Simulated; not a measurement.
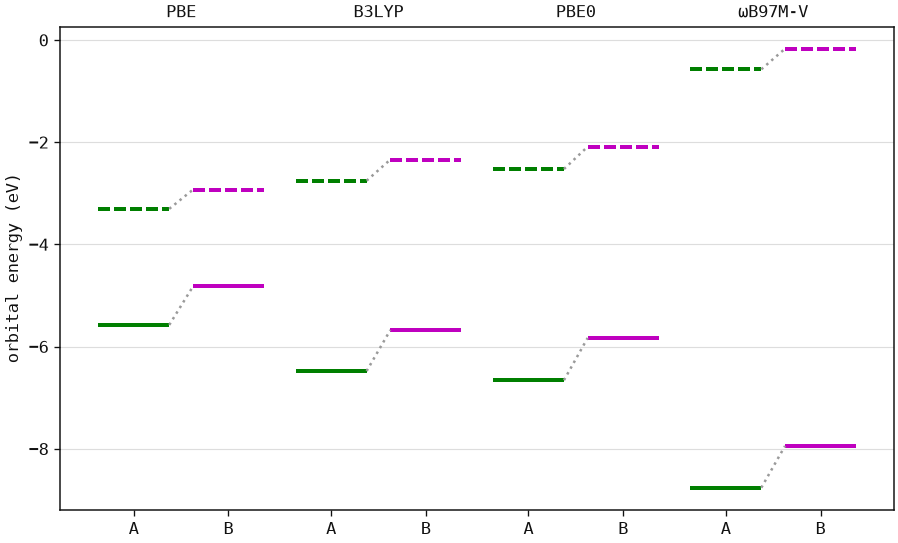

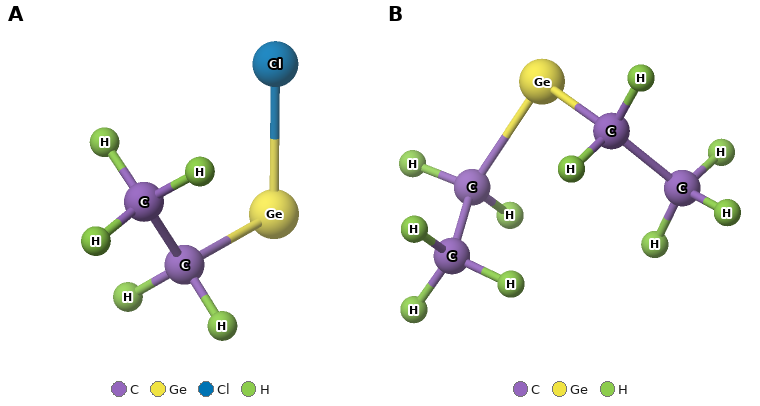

One change: A, C₂H₅ClGe (SMILES C[CH2][Ge][Cl]), becomes B, C₄H₁₀Ge (SMILES C[CH2][Ge][CH2]C). Cl on Ge is replaced by C₂H₅. HOMO (solid) and LUMO (dashed) computed in def2-TZVPP at PBE0-D4/def2-TZVP geometries, both minima by their frequencies, gas phase.

Question: What does the change do to HOMO and LUMO?

Answer: PBE: the HOMO rises by 0.75 eV, the LUMO rises by 0.37 eV, and the separation goes from 2.27 to 1.90 eV. B3LYP: the HOMO rises by 0.80 eV, the LUMO rises by 0.41 eV, and the separation goes from 3.73 to 3.34 eV. PBE0: the HOMO rises by 0.83 eV, the LUMO rises by 0.44 eV, and the separation goes from 4.13 to 3.74 eV. ωB97M-V: the HOMO rises by 0.82 eV, the LUMO rises by 0.40 eV, and the separation goes from 8.19 to 7.77 eV.

Question: Do the functionals agree on the effect?

Answer: They agree on the direction for both levels; the HOMO shift lies between 0.75 and 0.83 eV and the LUMO shift between 0.37 and 0.44 eV, while the separations themselves differ by up to 5.9 eV between functionals.

Known limits of this run: one conformer of each flexible molecule.
